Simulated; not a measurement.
# Free surface of liquid mixture of acetic acid and H₂O at 300 K: density of states

Free surface of liquid mixture of acetic acid and H₂O at 300 K. The cell, 136 atoms, is a snapshot of molecular dynamics with a classical force field. Computed with revPBE (a plane-wave cutoff of 420 eV and the Γ point alone). The curves show what each element contributes.

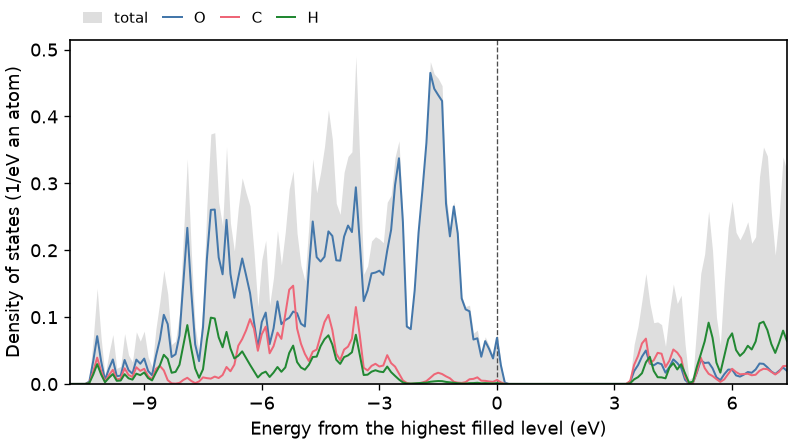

Filled and empty levels are 3.6 eV apart. Only the Γ point was run; other k-points may narrow this a little. The uppermost 1.5 eV of filled states are almost all O p. In the first eV above the gap, C p has the largest share (about 40 %). Above the gap the curves fall short of the total, since atomic orbitals describe the empty states only in part. Gaps from revPBE are as a rule too small. This cell is one sample of the disorder; single levels at the edges of the gap, and with them its width, differ from sample to sample.

The run (SCF and DOS, revPBE+D3(BJ), H10C2O5, 136 atoms, k-mesh 1×1×1, cutoff 420 eV) took 30 s on 4 threads of Arm Neoverse V2, shared host.
